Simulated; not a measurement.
Consider Ge5H (hydrogen-terminated (111) film, 10 layers).

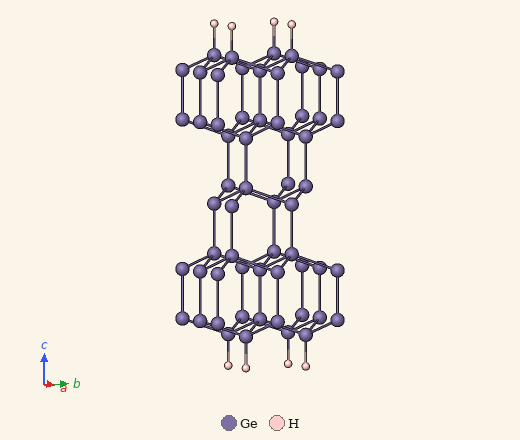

The structure (germanium purple, hydrogen pink). 2×2×1 cells are drawn. Some periodic images of atoms are drawn too.

The cell holds 12 atoms: 10 Ge and 2 H. Its edges and angles: a = 4.001 Å, b = 4.001 Å, c = 57.000 Å, α = 90.0°, β = 90.0°, γ = 120.0°. It derives from Ge. Vacuum lies along c.

```
Ge H
1.0
     4.00081    0.00000    0.00000
    -2.00041    3.46480    0.00000
     0.00000    0.00000   57.00000
Ge H
10 2
Direct
  0.33333 0.66667 0.37885
  0.00000 0.00000 0.39257
  0.00000 0.00000 0.43545
  0.66667 0.33333 0.44980
  0.66667 0.33333 0.49282
  0.33333 0.66667 0.50718
  0.33333 0.66667 0.55020
  0.00000 0.00000 0.56455
  0.00000 0.00000 0.60743
  0.66667 0.33333 0.62115
  0.33333 0.66667 0.35161
  0.66667 0.33333 0.64839
```

The structure was relaxed with PBEsol (ions only). The runs that relaxed it are not among those shown.

Gaps computed with an electronic-structure code without a self-energy: PBEsol 0.30 eV and PBEsol+SOC 0.20 eV.

Q: What gap should G0W0 on PBEsol give (6×6×1 mesh, 1165 empty bands, screening to 75 eV, PAW set soft_1 files)?

About 0.85 eV: on its mesh the run moves the gap from 0.30 eV by +0.55 eV. Spin-orbit coupling is not in that value; its −0.10 eV at the PBEsol level would bring it to about 0.76 eV. Bands and cutoff are finite, so the gap is not at the basis limit. The miss can reach some tenths of an eV and take either sign; the mesh is an error of its own. In a film the band edges may be surface states, so its gap need not approach the bulk's. At these cutoffs the gaps of films stand short of the band limit, often by tenths of an eV, while the trend with thickness is less touched. In a film the band edges may be surface states, so its gap need not approach the bulk's. At these cutoffs the gaps of films stand short of the band limit, often by tenths of an eV, while the trend with thickness is less touched. The mesh in the plane is coarse for a sheet; gap and any exciton binding can still move on denser ones. The many-body steps are scalar-relativistic: spin-orbit coupling is not in them.

Measured cost of the runs behind these results (Ge5H, 12 atoms, k-mesh 6×6×1, cutoff 420 eV), all on 1 × NVIDIA H100 80GB HBM3 (shared by up to 6 runs) with 3 threads of AMD EPYC 7R13 (Zen 3), shared host:

| run | level | empty bands | screening cutoff | frequencies | wall time |
| --- | --- | --- | --- | --- | --- |
| SCF and bands | PBEsol | – | – | – | 15 s |
| G0W0 | PBEsol | 1165 | 75 eV | contour deformation | 3 min |
| SCF and bands | PBEsol, spin-orbit | – | – | – | 14 s |

[Paths, hosts, dates, memory and timing lines, banners, echoed tables and standing remarks are left out of the program output.]

[Logs are printed without paths, hosts, clocks, repeated set-up lines and the standing remarks that a program may print on its own settings, such as how far it seeks lower states.]

[Runs of the session that timed out or met a known fault of the program may be left out.]

[Cells called generated may have been cut or substituted from an entry of the Crystallography Open Database or the Materials Project.]

[Hosts, paths, dates, database ids (printed as entryN), source tags and the programs' standing remarks are cut or masked in the printed files.]
